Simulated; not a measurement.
# 1T-TiS2 monolayer in a perpendicular field, part 3 of 4

Aim: how the 1T-TiS2 monolayer screens a field along its normal, and what the field does to its bands. A positive field points along +c.

Plane-wave DFT, PBE-D3(BJ), built-in PAW (the session's first sound run).

So far. Step 8 (Atoms held, field 0.35 V/Å): The dipole is 0.0922 e·Å.

## 9. Response, atoms held

This step: plane-wave DFT, PBE-D3(BJ), built-in PAW; response to a field along the normal, atoms held.

The dipoles give the slope, and the difference of two potentials shows where the field is screened.

Numbers from this step:

* equivalent conductor thickness p/(ε₀AE): 4.845 Å
* distance between the outer atoms: 2.863 Å

Dipole of the cell against applied field:

```
applied field (V/Å)  dipole of the cell (e·Å)
             -0.200                   -0.0527
             -0.100                   -0.0263
              0.000                   -1.9e-6
              0.100                    0.0263
              0.200                    0.0527
              0.350                    0.0922
```

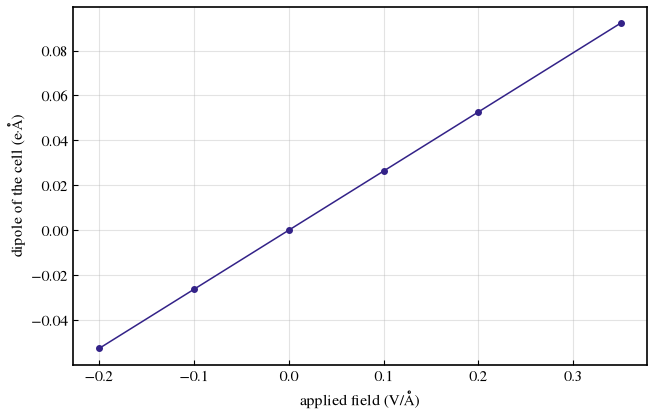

Dipole of the cell against applied field.

Local field over the applied field, running mean. From the potentials at -0.1 and 0.1 V/Å; running mean over 2.5 Å. Table of local field over applied field by z:

```
z (Å)  local field over applied field
    5                           0.997
    6                           0.975
    7                           0.832
    8                           0.496
    9                           0.168
   10                          0.0434
   11                          0.0498
   12                           0.203
   13                           0.545
   14                           0.866
   15                           0.982
   16                           0.998
```

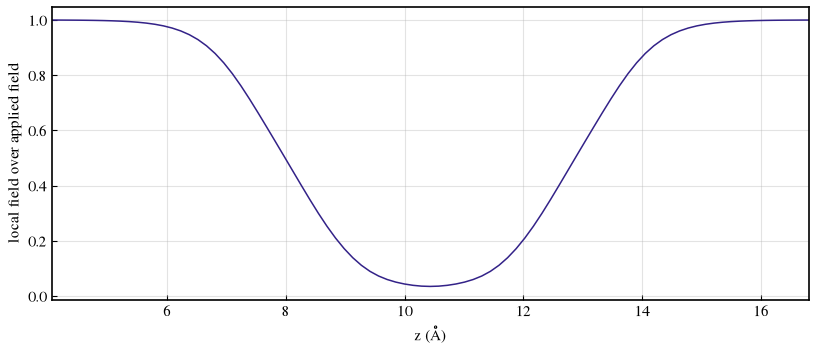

Local field over applied field against z.

Electrons, planar mean, per unit field. The induced electron density by z:

```
z (Å)  induced electron density (e/Å³ per V/Å)
    5                                   1.0e-5
    6                                   1.1e-4
    7                                   9.1e-4
    8                                  0.00379
    9                                   5.5e-4
   10                                  -7.4e-4
   11                                   5.8e-4
   12                                  -7.1e-4
   13                                 -0.00349
   14                                  -6.9e-4
   15                                  -7.9e-5
   16                                  -7.2e-6
```

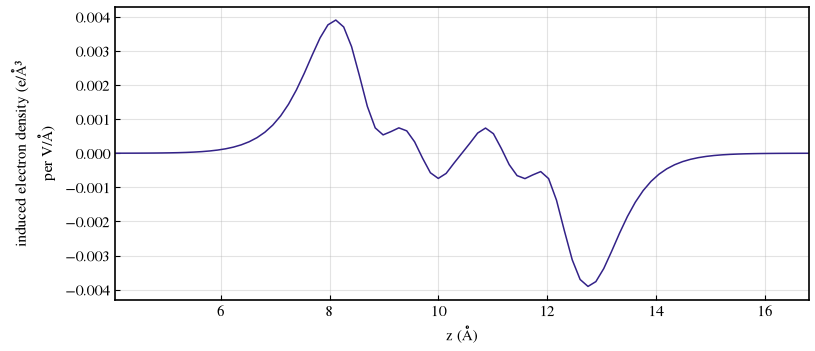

Induced electron density, plotted against z.

By hand: between -0.1 and 0.1 V/Å the dipole changes by 0.05266 e·Å, a slope of 0.2633 e·Å²/V. A perfect conductor of thickness t has p = ε₀AEt, so t = 180.95 × 0.2633 / 9.833 = 4.85 Å (e/ε₀ = 180.95 V·Å, A in Å²).

The induced dipole is that of a conductor 4.85 Å thick.

## 10. Field on, atoms free, field 0.1 V/Å

This step: plane-wave DFT, PBE-D3(BJ), built-in PAW.

Now the atoms may follow the field. A weak field makes forces of meV/Å to tens of meV/Å, so the force tolerance is set well below the usual one.

input.yaml

```yaml
crystal:
  lattice:
    - [3.3695376782, 0.0, 0.0]
    - [-1.6847688391, 2.9181052283, 0.0]
    - [0.0, 0.0, 20.8633818992]
  atoms:
    - { symbol: S, position: [0.6666666667, 0.3333333333, 0.4313778103] }
    - { symbol: Ti, position: [0.0, 0.0, 0.5] }
    - { symbol: S, position: [0.3333333333, 0.6666666667, 0.5686221897] }
kpoints:
  mp_grid: { grid: [12, 12, 1] }
hamiltonian:
  xc: pbe
  dispersion: d3bj
scf:
  occupations: { method: fermi_dirac, width: 0.02585 }
  convergence: { dr2_threshold: 1.0e-10 }
efield:
  axis: 3
  dipole_correction: true
  ramp_position: 0.9401
  ramp_width: 0.1198
  amplitude: 0.1
relax:
  f_tol: 0.001
  max_steps: 60
output:
  write_potential: true
  write_density: true
  volumetric_format: npy
```

Run with:

```sh
> dft run input.yaml --threads 2 --pin off --max-ram 3072MiB --backend cpu --events-out ev --progress --plain --runs-dir out
```

Numbers of over 12 decimals in the logs are rounded to 6 here.

What it wrote:

```text
[...]
Crystal: 3 atoms, lattice volume = 205.143 Å³
Basis set: ecut = 420 eV, 4029 PW (Γ), exchange–correlation on 48×48×288 points (8 copies of the dense FFT grid, shifted against one another)
Bands: 16, of which v1, the nominal top of the filled ones, is band 12 counted from 1 (11 counted from 0)
Symmetry: 6 space group operations
k-points: 19 of 144 (time reversal used)
[...]
SCF iter   1: F=—  HF=-4309.421411 eV  |F-HF|=—  |Δ(HF+E_count)|=         —  Δρ=3.71e-2  dr2=3.67e0  ethr=3.10e-3  p=0.027 e·Å  D=2.42e-2 V/Å  ΔV_dip=-0.50 eV  dr2_dipole=2.14e-5  V_vac-E_F(+/−)=7.74/6.48 eV  ⟨swp⟩=10.0  Hψ=2167  notcnv=0
[...]
SCF iter  11: F=-4308.516766 eV  HF=-4308.516766 eV  |F-HF|=5.53e-10  |Δ(HF+E_count)|=  7.95e-10  Δρ=1.55e-7  dr2=4.42e-11  ethr=1.00e-12  p=0.026 e·Å  D=2.32e-2 V/Å  ΔV_dip=-0.48 eV  dr2_dipole=1.88e-12  V_vac-E_F(+/−)=6.34/5.05 eV  ⟨swp⟩=6.8  Hψ=1774  notcnv=0
SCF 1 converged in 11 iterations: F = -4308.516766 eV  dr2 = 4.42e-11
[...]
relax step   1: F+E_penalty+E_count = -4308.51676630 eV  Δ(F+E_penalty+E_count) = +0.000e0 eV  max|allowed force component| = 2.884e-2 eV/Å  Δτ_max = 0.0000 Å  (11 SCF iters, accepted)
[...]
SCF iter   7: F=-4308.516793 eV  HF=-4308.516793 eV  |F-HF|=4.91e-10  |Δ(HF+E_count)|=   1.74e-9  Δρ=7.88e-8  dr2=1.44e-11  ethr=1.00e-12  p=0.027 e·Å  D=2.36e-2 V/Å  ΔV_dip=-0.49 eV  dr2_dipole=6.39e-13  V_vac-E_F(+/−)=6.34/5.06 eV  ⟨swp⟩=7.0  Hψ=1560  notcnv=0
SCF 2 converged in 7 iterations: F = -4308.516793 eV  dr2 = 1.44e-11
relax step   2: F+E_penalty+E_count = -4308.51679296 eV  Δ(F+E_penalty+E_count) = -2.666e-5 eV  max|allowed force component| = 8.572e-3 eV/Å  Δτ_max = 0.0009 Å  (7 SCF iters, accepted)
SCF iter   1: F=—  HF=-4308.516789 eV  |F-HF|=—  |Δ(HF+E_count)|=         —  Δρ=2.51e-5  dr2=2.77e-6  ethr=1.15e-7  p=0.027 e·Å  D=2.36e-2 V/Å  ΔV_dip=-0.49 eV  dr2_dipole=6.59e-7  V_vac-E_F(+/−)=6.34/5.06 eV  ⟨swp⟩=2.0  Hψ=716  notcnv=0
[...]
SCF iter   6: F=-4308.516795 eV  HF=-4308.516795 eV  |F-HF|=7.05e-10  |Δ(HF+E_count)|=   1.18e-9  Δρ=1.05e-7  dr2=2.33e-11  ethr=1.00e-12  p=0.027 e·Å  D=2.37e-2 V/Å  ΔV_dip=-0.49 eV  dr2_dipole=7.99e-14  V_vac-E_F(+/−)=6.34/5.06 eV  ⟨swp⟩=7.8  Hψ=1657  notcnv=0
SCF 3 converged in 6 iterations: F = -4308.516795 eV  dr2 = 2.33e-11
relax step   3: F+E_penalty+E_count = -4308.51679535 eV  Δ(F+E_penalty+E_count) = -2.385e-6 eV  max|allowed force component| = 1.557e-3 eV/Å  Δτ_max = 0.0004 Å  (6 SCF iters, accepted)
SCF iter   1: F=—  HF=-4308.516778 eV  |F-HF|=—  |Δ(HF+E_count)|=         —  Δρ=5.56e-6  dr2=1.68e-7  ethr=1.08e-8  p=0.027 e·Å  D=2.37e-2 V/Å  ΔV_dip=-0.49 eV  dr2_dipole=2.05e-9  V_vac-E_F(+/−)=6.34/5.06 eV  ⟨swp⟩=2.0  Hψ=709  notcnv=0
[...]
SCF iter   5: F=-4308.516795 eV  HF=-4308.516795 eV  |F-HF|=1.60e-10  |Δ(HF+E_count)|=  4.11e-10  Δρ=6.64e-8  dr2=8.79e-12  ethr=1.00e-12  p=0.027 e·Å  D=2.37e-2 V/Å  ΔV_dip=-0.49 eV  dr2_dipole=1.94e-13  V_vac-E_F(+/−)=6.34/5.06 eV  ⟨swp⟩=7.9  Hψ=1696  notcnv=0
SCF 4 converged in 5 iterations: F = -4308.516795 eV  dr2 = 8.79e-12
relax step   4: F+E_penalty+E_count = -4308.51679547 eV  Δ(F+E_penalty+E_count) = -1.241e-7 eV  max|allowed force component| = 3.639e-4 eV/Å  Δτ_max = 0.0001 Å  (5 SCF iters, accepted)
[...]
the band table was solved once a step of the walk had ended and its energy, with any forces and stress, was formed, with the checks that follow a solve (2064 applications of the Hamiltonian). They found nothing against the state; the energy, forces and stress were not computed again (output.eigenvalues in the input reference)
SCF converged after 5 iterations
Free energy (F): -4308.516795 eV
[...]
Internal energy: -4308.515187 eV  (E = F + TS)
E sigma→0 (E₀):  -4308.515991 eV
Entropy (-TS):   -0.001608 eV (-0.536 meV/atom)
Fermi energy:    -1.939272 eV
Dipole field:    D = 0.023712 V/Å  (p = 0.026882 e·Å, saw-weighted, corrected)
Work function:   not extracted (applied field tilts the vacuum); planar V_es + V_field profile in the machine report
[...]
--- Forces (eV/Å), atoms counted from 1 ---
  atom   1  S      0.00000000    -0.00000000     0.00036340
  atom   2  Ti    -0.00000000     0.00000000    -0.00014745
  atom   3  S     -0.00000000     0.00000000    -0.00021737
  max |Σ_I F_I| component: 1.42e-6 eV/Å
--- Band table (eV; the first three rows and the last of 19) ---
  k-point 0: bands = [... 8 lower, -4.6715, -3.4696, -1.8600, -1.8600, -1.4642, -1.4642, -0.8932, 1.7334]
  k-point 1: bands = [... 8 lower, -4.6429, -3.2428, -2.5927, -2.2809, -1.2967, -1.0599, -0.7117, 1.4325]
  k-point 2: bands = [... 8 lower, -4.5781, -3.7505, -2.9831, -2.7744, -1.3808, -0.6317, -0.4110, 1.0072]
  k-point 18: bands = [... 8 lower, -6.0440, -4.6745, -4.4203, -4.4043, -0.7112, -0.2879, -0.2851, 1.3439]
--- Relaxed structure (4 steps of the walk, 4 accepted, 0 SCFs on fresh bases) ---
  F+E_penalty+E_count = -4308.51679547 eV   max|allowed force component| = 3.639e-4 eV/Å
  atoms:
    - { symbol: S, position: [0.666667, 0.333333, 0.431330] }
    - { symbol: Ti, position: [0, 0, 0.500062] }
    - { symbol: S, position: [0.333333, 0.666667, 0.568608] }
```

Run time: 16 s. Hardware: 2 threads of Arm Neoverse N1, shared host; peak memory 0.4 GiB; 32 s of CPU time.

Hardly anything moved in the relaxation; the energy changed by under 0.2 meV an atom.

This step gave:

| Property | Result |
| --- | --- |
| energy at zero smearing | -4308.5160 eV |
| dipole along the normal | 0.02688 e·Å |

The relaxation took 4 steps and lowered the energy by 2.9e-5 eV; the largest force on the free atoms ends at 3.6e-4 eV/Å.

The dipole is 0.0269 e·Å.

## 11. Relaxing in the field, field -0.1 V/Å

The opposite sign, again from the field-free geometry; the difference of the two cancels what relaxes without a field.

input.yaml, as its differences from that of step 10:

```diff
@@ -22,3 +22,3 @@
   ramp_width: 0.1198
-  amplitude: 0.1
+  amplitude: -0.1
 relax:
```

What it wrote:

```text
[...]
Crystal: 3 atoms, lattice volume = 205.143 Å³
Basis set: ecut = 420 eV, 4029 PW (Γ), exchange–correlation on 48×48×288 points (8 copies of the dense FFT grid, shifted against one another)
Bands: 16, of which v1, the nominal top of the filled ones, is band 12 counted from 1 (11 counted from 0)
Symmetry: 6 space group operations
k-points: 19 of 144 (time reversal used)
[...]
k-point 18: bands = [... 8 lower, -6.0440, -4.6745, -4.4203, -4.4043, -0.7112, -0.2879, -0.2851, 1.3439]
--- Relaxed structure (4 steps of the walk, 4 accepted, 0 SCFs on fresh bases) ---
  F+E_penalty+E_count = -4308.51679547 eV   max|allowed force component| = 3.642e-4 eV/Å
  atoms:
    - { symbol: S, position: [0.666667, 0.333333, 0.431392] }
    - { symbol: Ti, position: [0, 0, 0.499938] }
    - { symbol: S, position: [0.333333, 0.666667, 0.568670] }
[key lines of the parts left out:]
SCF converged after 5 iterations
Free energy (F): -4308.516795 eV
Fermi energy:    -1.939272 eV
Dipole field:    D = -0.023712 V/Å  (p = -0.026882 e·Å, saw-weighted, corrected)
```

The job ended after 16 s (2 threads; peak memory 0.4 GiB; 32 s of CPU time).

No atom moved by 0.005 Å in the relaxation.

Numbers from this step:

```yaml
dipole_along_the_normal: -0.02688 e·Å
```

The relaxation took 4 steps and lowered the energy by 2.9e-5 eV; the largest force on the free atoms ends at 3.6e-4 eV/Å.

The dipole is -0.0269 e·Å.

## 12. Response, atoms relaxed

This step: plane-wave DFT, PBE-D3(BJ), built-in PAW; response to a field along the normal, atoms relaxed.

The same analysis on the two relaxed runs holds the ionic part too; their mesh is coarser, so small differences from the held value can come from that.

This step gave:

```
equivalent conductor thickness p/(ε₀AE) : 4.947 Å
distance between the outer atoms        : 2.864 Å
```

Dipole of the cell against applied field:

```
applied field (V/Å)  dipole of the cell (e·Å)
            -0.1000                   -0.0269
             0.1000                    0.0269
```

Local field over the applied field, running mean. From the potentials at -0.1 and 0.1 V/Å; running mean over 2.5 Å. Local field over applied field against z:

```
z (Å)  local field over applied field
    5                           0.997
    6                           0.974
    7                           0.799
    8                           0.533
    9                           0.190
   10                         -0.0826
   11                         -0.0624
   12                           0.248
   13                           0.566
   14                           0.842
   15                           0.981
   16                           0.998
```

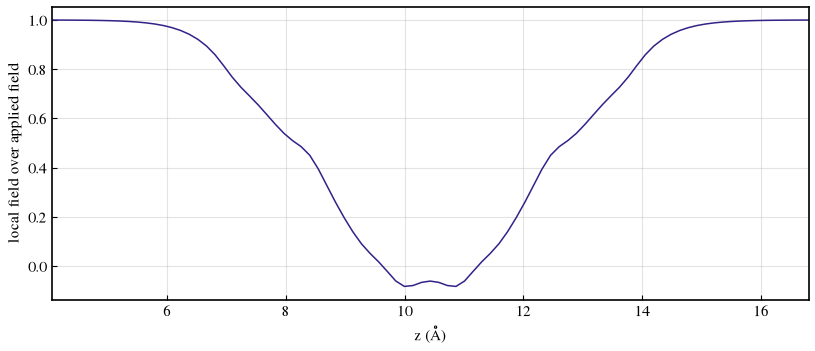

Local field over applied field against z.

Electrons, planar mean, per unit field. The induced electron density by z:

```
z (Å)  induced electron density (e/Å³ per V/Å)
    5                                   1.0e-5
    6                                   1.1e-4
    7                                  0.00100
    8                                  0.00566
    9                                  -5.6e-4
   10                                  -0.0263
   11                                   0.0223
   12                                   7.1e-5
   13                                 -0.00482
   14                                  -7.5e-4
   15                                  -8.2e-5
   16                                  -7.3e-6
```

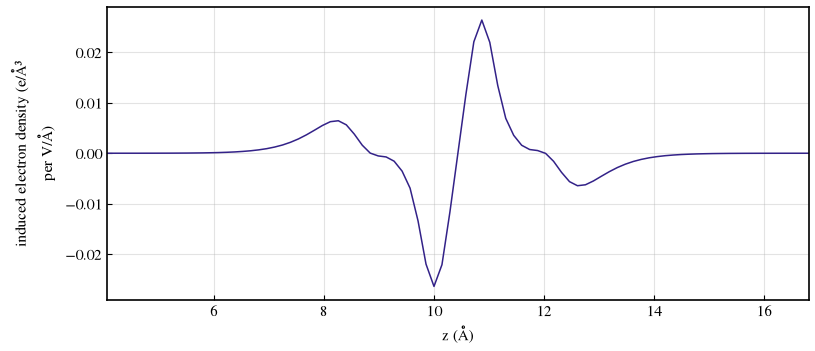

Induced electron density, plotted against z.

The induced dipole is that of a conductor 4.95 Å thick.

## 13. Same geometry, cutoff 420 eV, functional LDA

This step: plane-wave DFT, LDA, built-in PAW.

The geometry is kept and the functional is LDA; other changes against the main runs: SCF threshold 1.0e-10 → 1.0e-09 eV, k-mesh 18×18×1 → 6×6×1 and no dispersion term, which doesn't act on the electrons.

input.yaml, the sections that differ from step 11:

```yaml
kpoints:
  mp_grid: { grid: [6, 6, 1] }
hamiltonian:
  xc: lda
scf:
  occupations: { method: fermi_dirac, width: 0.02585 }
  convergence: { dr2_threshold: 1.0e-09 }
efield:
  axis: 3
  dipole_correction: true
  ramp_position: 0.9401
  ramp_width: 0.1198
  amplitude: 0.1
# crystal, output: as in step 11
# relax: removed
```

What it wrote:

```text
[...]
Crystal: 3 atoms, lattice volume = 205.143 Å³
Basis set: ecut = 420 eV, 4029 PW (Γ)
Bands: 16, of which v1, the nominal top of the filled ones, is band 12 counted from 1 (11 counted from 0)
Symmetry: 6 space group operations
k-points: 7 of 36 (time reversal used)
[...]
SCF iter   1: F=—  HF=-4194.197069 eV  |F-HF|=—  |Δ(HF+E_count)|=         —  Δρ=3.61e-2  dr2=3.42e0  ethr=3.10e-3  p=0.027 e·Å  D=2.42e-2 V/Å  ΔV_dip=-0.50 eV  dr2_dipole=1.61e-5  V_vac-E_F(+/−)=7.97/6.71 eV  ⟨swp⟩=9.9  Hψ=779  notcnv=0
[...]
SCF iter  10: F=-4193.257650 eV  HF=-4193.257650 eV  |F-HF|=3.61e-10  |Δ(HF+E_count)|=  4.68e-10  Δρ=5.50e-7  dr2=7.47e-10  ethr=4.17e-12  p=0.026 e·Å  D=2.33e-2 V/Å  ΔV_dip=-0.49 eV  dr2_dipole=1.36e-11  V_vac-E_F(+/−)=6.57/5.29 eV  ⟨swp⟩=3.1  Hψ=403  notcnv=0
SCF 1 converged in 10 iterations: F = -4193.257650 eV  dr2 = 7.47e-10
[...]
SCF converged after 10 iterations
Free energy (F): -4193.257650 eV
[...]
Internal energy: -4193.254512 eV  (E = F + TS)
E sigma→0 (E₀):  -4193.256081 eV
Entropy (-TS):   -0.003138 eV (-1.046 meV/atom)
Fermi energy:    -2.174988 eV
Dipole field:    D = 0.023313 V/Å  (p = 0.026429 e·Å, saw-weighted, corrected)
Work function:   not extracted (applied field tilts the vacuum); planar V_es + V_field profile in the machine report
[...]
--- Band table (eV; the first three rows and the last of 7) ---
  k-point 0: bands = [... 8 lower, -4.8735, -3.6900, -2.0569, -2.0569, -1.7169, -1.7169, -1.1550, 1.5451]
  k-point 1: bands = [... 8 lower, -4.7758, -3.9783, -3.1842, -2.9940, -1.6380, -0.8677, -0.6624, 0.7921]
  k-point 2: bands = [... 8 lower, -5.4781, -4.7692, -3.6688, -3.4823, -2.0276, -0.5943, -0.3059, 1.2700]
  k-point 6: bands = [... 8 lower, -6.2858, -4.8999, -4.6068, -4.5879, -0.9751, -0.5326, -0.5317, 1.1484]
```

The job ended after 3 s (2 threads; peak memory 0.34 GiB).

Numbers from this step:

```
energy at zero smearing : -4193.2561 eV
dipole along the normal : 0.02643 e·Å
```

The dipole is 0.0264 e·Å.

## 14. Same geometry, cutoff 420 eV, functional LDA (run 2)

The same run in the opposite field.

input.yaml, as its differences from that of step 13:

```diff
@@ -21,3 +21,3 @@
   ramp_width: 0.1198
-  amplitude: 0.1
+  amplitude: -0.1
 output:
```

What it wrote:

```text
[...]
Crystal: 3 atoms, lattice volume = 205.143 Å³
Basis set: ecut = 420 eV, 4029 PW (Γ)
Bands: 16, of which v1, the nominal top of the filled ones, is band 12 counted from 1 (11 counted from 0)
Symmetry: 6 space group operations
k-points: 7 of 36 (time reversal used)
[...]
--- Band table (eV; the first three rows and the last of 7) ---
  k-point 0: bands = [... 8 lower, -4.8735, -3.6900, -2.0569, -2.0569, -1.7169, -1.7169, -1.1551, 1.5451]
  k-point 1: bands = [... 8 lower, -4.7758, -3.9783, -3.1842, -2.9940, -1.6380, -0.8677, -0.6624, 0.7921]
  k-point 2: bands = [... 8 lower, -5.4781, -4.7692, -3.6688, -3.4823, -2.0276, -0.5943, -0.3059, 1.2700]
  k-point 6: bands = [... 8 lower, -6.2858, -4.8999, -4.6068, -4.5879, -0.9751, -0.5326, -0.5317, 1.1484]
[key lines of the parts left out:]
SCF converged after 10 iterations
Free energy (F): -4193.257650 eV
Fermi energy:    -2.174990 eV
Dipole field:    D = -0.023311 V/Å  (p = -0.026428 e·Å, saw-weighted, corrected)
```

It took 3.1 s on 2 threads; peak memory 0.34 GiB; 5.9 s of CPU time.

The dipole is -0.0264 e·Å.

## 15. Response at this level

This step: plane-wave DFT, LDA, built-in PAW; response to a field along the normal, atoms held.

The two signs of the field give the slope at this level.

This step gave:

* equivalent conductor thickness p/(ε₀AE): 4.864 Å
* distance between the outer atoms: 2.863 Å

The induced dipole is that of a conductor 4.86 Å thick.

## 16. Same geometry, cutoff 420 eV, functional PBE

This step: plane-wave DFT, PBE, built-in PAW.

The geometry is kept and the functional is PBE; other changes against the main runs: SCF threshold 1.0e-10 → 1.0e-09 eV, k-mesh 18×18×1 → 6×6×1 and no dispersion term, which doesn't act on the electrons.

input.yaml, as its differences from that of step 14:

```diff
@@ -12,3 +12,3 @@
 hamiltonian:
-  xc: lda
+  xc: pbe
 scf:
@@ -21,3 +21,3 @@
   ramp_width: 0.1198
-  amplitude: -0.1
+  amplitude: 0.1
 output:
```

What it wrote:

```text
[...]
Crystal: 3 atoms, lattice volume = 205.143 Å³
Basis set: ecut = 420 eV, 4029 PW (Γ)
Bands: 16, of which v1, the nominal top of the filled ones, is band 12 counted from 1 (11 counted from 0)
Symmetry: 6 space group operations
k-points: 7 of 36 (time reversal used)
[...]
--- Band table (eV; the first three rows and the last of 7) ---
  k-point 0: bands = [... 8 lower, -4.6801, -3.4791, -1.8789, -1.8789, -1.4554, -1.4554, -0.8853, 1.7327]
  k-point 1: bands = [... 8 lower, -4.5871, -3.7634, -2.9935, -2.7857, -1.3750, -0.6296, -0.4054, 1.0101]
  k-point 2: bands = [... 8 lower, -5.2639, -4.5804, -3.4817, -3.2866, -1.7591, -0.3443, -0.0458, 1.4803]
  k-point 6: bands = [... 8 lower, -6.0589, -4.6900, -4.4279, -4.4085, -0.7019, -0.2798, -0.2787, 1.3515]
[key lines of the parts left out:]
SCF converged after 11 iterations
Free energy (F): -4307.658112 eV
Fermi energy:    -1.921057 eV
Dipole field:    D = 0.023192 V/Å  (p = 0.026292 e·Å, saw-weighted, corrected)
```

Wall time 3.2 s (2 threads); peak memory 0.34 GiB; 6.1 s of CPU time.

The dipole is 0.0263 e·Å.

## 17. Same geometry, cutoff 420 eV, functional PBE (run 2)

The same run in the opposite field.

input.yaml, as its differences from that of step 16:

```diff
@@ -21,3 +21,3 @@
   ramp_width: 0.1198
-  amplitude: 0.1
+  amplitude: -0.1
 output:
```

What it wrote:

```text
[...]
Crystal: 3 atoms, lattice volume = 205.143 Å³
Basis set: ecut = 420 eV, 4029 PW (Γ)
Bands: 16, of which v1, the nominal top of the filled ones, is band 12 counted from 1 (11 counted from 0)
Symmetry: 6 space group operations
k-points: 7 of 36 (time reversal used)
[...]
--- Band table (eV; the first three rows and the last of 7) ---
  k-point 0: bands = [... 8 lower, -4.6801, -3.4791, -1.8789, -1.8789, -1.4554, -1.4554, -0.8853, 1.7327]
  k-point 1: bands = [... 8 lower, -4.5871, -3.7634, -2.9935, -2.7857, -1.3750, -0.6296, -0.4054, 1.0101]
  k-point 2: bands = [... 8 lower, -5.2639, -4.5804, -3.4817, -3.2866, -1.7591, -0.3443, -0.0458, 1.4803]
  k-point 6: bands = [... 8 lower, -6.0589, -4.6900, -4.4279, -4.4085, -0.7019, -0.2798, -0.2787, 1.3515]
[key lines of the parts left out:]
SCF converged after 11 iterations
Free energy (F): -4307.658112 eV
Fermi energy:    -1.921056 eV
Dipole field:    D = -0.023191 V/Å  (p = -0.026292 e·Å, saw-weighted, corrected)
```

It took 3.2 s on 2 threads; peak memory 0.34 GiB; 6.1 s of CPU time.

The dipole is -0.0263 e·Å.

## 18. Response at this level

This step: plane-wave DFT, PBE, built-in PAW; response to a field along the normal, atoms held.

The induced dipole is that of a conductor 4.84 Å thick.

(Part 3 of 4 ends here.)

[Logs are printed without paths, hosts, clocks, repeated set-up lines and the standing remarks that a program may print on its own settings, such as how far it seeks lower states.]

[Hosts, paths, dates, database ids (printed as entryN), source tags and the programs' standing remarks are cut or masked in the printed files.]

[Maps of the electrostatic potential energy from the program leave out the sawtooth potential of an applied field or a dipole correction, so their vacuum need not be flat; planar profiles and work functions include it.]
